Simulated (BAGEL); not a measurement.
**C2H7BF− (SMILES C[BH-](C)F): B3LYP/cc-pVDZ (density fitting with qzvpp-jkfit)**

What is the energy change on altering one bond length of C2H7BF− at B3LYP/cc-pVDZ (density fitting with qzvpp-jkfit)? 

The results are computed with BAGEL 1.2.2.

2 further runs of the same task are left out: 1 that didn't finish, 1 set aside as unsound or not needed. Runs told in other sessions of the task aren't counted.

### 1 The molecule

The species is C2H7BF− (11 atoms), meant as a singlet with charge -1. As SMILES, `C[BH-](C)F`. The coordinates come from a GFN2-xTB relaxation.

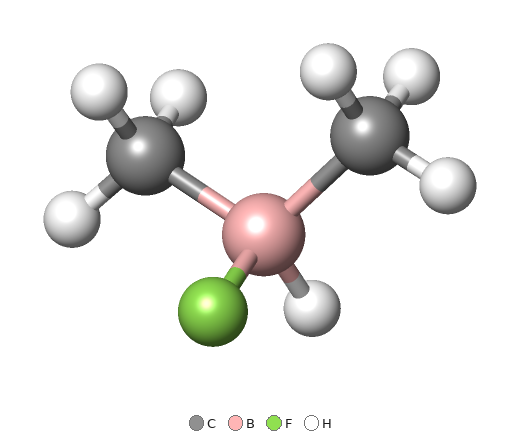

The structure, seen from a chosen angle (carbon grey, boron pink, fluorine green, hydrogen white).

### 2 A single-point energy at B3LYP/cc-pVDZ (density fitting with qzvpp-jkfit)

Input file job.json:

```json
{ "bagel" : [

{
  "title" : "molecule",
  "basis" : "cc-pvdz.json",
  "df_basis" : "qzvpp-jkfit",
  "angstrom" : true,
  "geometry" : [
    { "atom" : "C", "xyz" : [      -0.857260,       0.932850,      -0.555110 ] },
    { "atom" : "B", "xyz" : [      -0.294380,      -0.569160,      -0.174950 ] },
    { "atom" : "C", "xyz" : [       1.063530,      -0.462230,       0.753000 ] },
    { "atom" : "F", "xyz" : [       0.044710,      -1.265440,      -1.414620 ] },
    { "atom" : "H", "xyz" : [      -1.741010,       0.889550,      -1.196270 ] },
    { "atom" : "H", "xyz" : [      -1.137890,       1.489730,       0.342360 ] },
    { "atom" : "H", "xyz" : [      -0.108420,       1.527150,      -1.083330 ] },
    { "atom" : "H", "xyz" : [      -1.156280,      -1.238910,       0.380440 ] },
    { "atom" : "H", "xyz" : [       1.853760,       0.104190,       0.255290 ] },
    { "atom" : "H", "xyz" : [       1.476770,      -1.445540,       0.990730 ] },
    { "atom" : "H", "xyz" : [       0.856450,       0.037810,       1.702470 ] }
  ]
},

{
  "title" : "ks",
  "xc_func" : "b3lyp",
  "charge" : -1
},

{
  "title" : "print",
  "file" : "orbitals.molden",
  "orbitals" : true
}

]}
```

The basis set cc-pVDZ is read from a file made from the Basis Set Exchange's data (not shown).

On the command line:

```console
$ BAGEL_NUM_THREADS=1 BAGEL job.json > job.out
```

What it wrote:

```text
* using 1 threads per process

  ===============================================================
  ===============================================================

  *** Geometry ***

  { "atom" : "C", "xyz" : [     -1.619987,      1.762831,     -1.049006 ] },
  { "atom" : "B", "xyz" : [     -0.556298,     -1.075557,     -0.330608 ] },
  { "atom" : "C", "xyz" : [      2.009780,     -0.873488,      1.422964 ] },
  { "atom" : "F", "xyz" : [      0.084490,     -2.391335,     -2.673244 ] },
  { "atom" : "H", "xyz" : [     -3.290032,      1.681006,     -2.260623 ] },
  { "atom" : "H", "xyz" : [     -2.150300,      2.815182,      0.646967 ] },
  { "atom" : "H", "xyz" : [     -0.204884,      2.885895,     -2.047197 ] },
  { "atom" : "H", "xyz" : [     -2.185053,     -2.341201,      0.718927 ] },
  { "atom" : "H", "xyz" : [      3.503099,      0.196891,      0.482428 ] },
  { "atom" : "H", "xyz" : [      2.790691,     -2.731675,      1.872208 ] },
  { "atom" : "H", "xyz" : [      1.618456,      0.071451,      3.217202 ] },

  Number of auxiliary basis functions:      428

  Since a DF basis is specified, we compute 2- and 3-index integrals:
    o Being stored without compression. Storage requirement is 0.028 GB

  Number of basis functions:       91
  Number of electrons      :       33

    * METHOD: MOLECULE                             0.18

  *** Kohn-Sham DFT ***

    * Removing 21071 points whose weight is below 1.00e-10
    * Grid points: 142895

  === Nuclear Repulsion ===
   116.3918192893

       - DIIS with orbital gradients will be used.

  === KS iteration (b3lyp / cc-pvdz.json) ===
      0       -176.00821511          0.10594087           0.42
      1       -164.97596106          0.12619467           0.40
      2       -133.71732053          0.21533771           0.40
      3       -191.80560831          0.12084892           0.39
      4       -203.12750419          0.04650421           0.40
      5       -204.79622783          0.02769422           0.39
      6       -204.83078532          0.02009684           0.39
      7       -205.20255517          0.00319111           0.40
      8       -205.20793858          0.00219987           0.39
      9       -205.21121064          0.00024634           0.39
     10       -205.21123797          0.00006594           0.39
     11       -205.21123958          0.00002662           0.39
     12       -205.21123970          0.00002048           0.39
     13       -205.21124002          0.00000193           0.39
     14       -205.21124002          0.00000044           0.39
     15       -205.21124003          0.00000026           0.40
     16       -205.21124003          0.00000002           0.40
     17       -205.21124003          0.00000001           0.40
    * SCF iteration converged.

    * Permanent dipole moment:
           (   -0.336251,    -0.496122,    -0.033187) a.u.

    * METHOD: KS                                   7.99

    * METHOD: PRINT                                0.01

  ===============================================================
```

Run time: 8.4 s. Hardware: 1 thread of Arm Neoverse V2, shared host; peak memory 0.56 GiB.

### 3 The distorted shape at the same level

Input file input.json:

```json
{ "bagel" : [

{
  "title" : "molecule",
  "basis" : "cc-pvdz.json",
  "df_basis" : "qzvpp-jkfit",
  "angstrom" : true,
  "geometry" : [
    { "atom" : "C", "xyz" : [      -0.632764,       0.487361,      -1.273061 ] },
    { "atom" : "B", "xyz" : [      -0.069884,      -1.014649,      -0.892901 ] },
    { "atom" : "C", "xyz" : [       1.288026,      -0.907719,       0.035049 ] },
    { "atom" : "F", "xyz" : [       0.269206,      -1.710929,      -2.132571 ] },
    { "atom" : "H", "xyz" : [      -1.516514,       0.444061,      -1.914221 ] },
    { "atom" : "H", "xyz" : [      -1.137890,       1.489730,       0.342360 ] },
    { "atom" : "H", "xyz" : [       0.116076,       1.081661,      -1.801281 ] },
    { "atom" : "H", "xyz" : [      -0.931784,      -1.684399,      -0.337511 ] },
    { "atom" : "H", "xyz" : [       2.078256,      -0.341299,      -0.462661 ] },
    { "atom" : "H", "xyz" : [       1.701266,      -1.891029,       0.272779 ] },
    { "atom" : "H", "xyz" : [       1.080946,      -0.407679,       0.984519 ] }
  ]
},

{
  "title" : "ks",
  "xc_func" : "b3lyp",
  "charge" : -1
},

{
  "title" : "print",
  "file" : "orbitals.molden",
  "orbitals" : true
}

]}
```

The basis set cc-pVDZ is read from a file made from the Basis Set Exchange's data (not shown).

On the command line:

```console
$ BAGEL_NUM_THREADS=1 BAGEL input.json > input.out
```

What it wrote:

```text
* using 1 threads per process

  ===============================================================
  ===============================================================

  *** Geometry ***

  { "atom" : "C", "xyz" : [     -1.195751,      0.920979,     -2.405737 ] },
  { "atom" : "B", "xyz" : [     -0.132062,     -1.917409,     -1.687338 ] },
  { "atom" : "C", "xyz" : [      2.434016,     -1.715340,      0.066233 ] },
  { "atom" : "F", "xyz" : [      0.508726,     -3.233187,     -4.029975 ] },
  { "atom" : "H", "xyz" : [     -2.865796,      0.839154,     -3.617353 ] },
  { "atom" : "H", "xyz" : [     -2.150300,      2.815182,      0.646967 ] },
  { "atom" : "H", "xyz" : [      0.219352,      2.044043,     -3.403928 ] },
  { "atom" : "H", "xyz" : [     -1.760817,     -3.183053,     -0.637803 ] },
  { "atom" : "H", "xyz" : [      3.927335,     -0.644962,     -0.874303 ] },
  { "atom" : "H", "xyz" : [      3.214927,     -3.573527,      0.515478 ] },
  { "atom" : "H", "xyz" : [      2.042692,     -0.770402,      1.860471 ] },

  Number of auxiliary basis functions:      428

  Since a DF basis is specified, we compute 2- and 3-index integrals:
    o Being stored without compression. Storage requirement is 0.028 GB

  Number of basis functions:       91
  Number of electrons      :       33

    * METHOD: MOLECULE                             0.18

  *** Kohn-Sham DFT ***

    * Removing 20157 points whose weight is below 1.00e-10
    * Grid points: 143809

  === Nuclear Repulsion ===
   114.1700382537

       - DIIS with orbital gradients will be used.

  === KS iteration (b3lyp / cc-pvdz.json) ===
      0       -174.80761734          0.10251011           0.42
      1       -159.78061890          0.12641890           0.40
      2       -137.60080400          0.25274557           0.40
      3       -180.22336027          0.12009051           0.40
      4       -200.95489488          0.06508672           0.40
      5       -204.51121721          0.03170027           0.40
      6       -204.97728404          0.01305904           0.40
      7       -205.05590020          0.00786574           0.39
      8       -205.09531037          0.00311283           0.39
      9       -205.10273919          0.00111014           0.40
     10       -205.10346663          0.00018275           0.40
     11       -205.10348484          0.00006733           0.40
     12       -205.10348753          0.00002841           0.39
     13       -205.10348820          0.00000696           0.40
     14       -205.10348823          0.00000137           0.39
     15       -205.10348823          0.00000185           0.40
     16       -205.10348823          0.00000012           0.40
     17       -205.10348823          0.00000004           0.39
     18       -205.10348823          0.00000003           0.40
     19       -205.10348823          0.00000000           0.39
    * SCF iteration converged.

    * Permanent dipole moment:
           (   -0.585104,    -0.004400,     0.594841) a.u.

    * METHOD: KS                                   8.81

    * METHOD: PRINT                                0.01

  ===============================================================
```

Run time: 9.3 s. Hardware: 1 thread of Arm Neoverse V2, shared host; peak memory 0.57 GiB.

### 4 What came out

At B3LYP/cc-pVDZ (density fitting with qzvpp-jkfit):

```
                                                              quantity          value
                                             first shape: total energy  -205.21124 Eh
                                              first shape: HOMO energy       -1.11 eV
                                              first shape: LUMO energy        6.63 eV
    first shape: HOMO–LUMO gap (to an unbound level, set by the basis)        7.74 eV
                                         distorted shape: total energy  -205.10349 Eh
                                          distorted shape: HOMO energy       -1.48 eV
                                          distorted shape: LUMO energy        3.38 eV
distorted shape: HOMO–LUMO gap (to an unbound level, set by the basis)        4.86 eV
     energy change with the C1–H6 bond stretched from 1.093 to 1.967 Å       2.932 eV
```

With the C1–H6 bond stretched from 1.093 to 1.967 Å the energy rises by 2.93 eV (283 kJ/mol). The first shape isn't relaxed at this level, so the change isn't measured from a minimum.
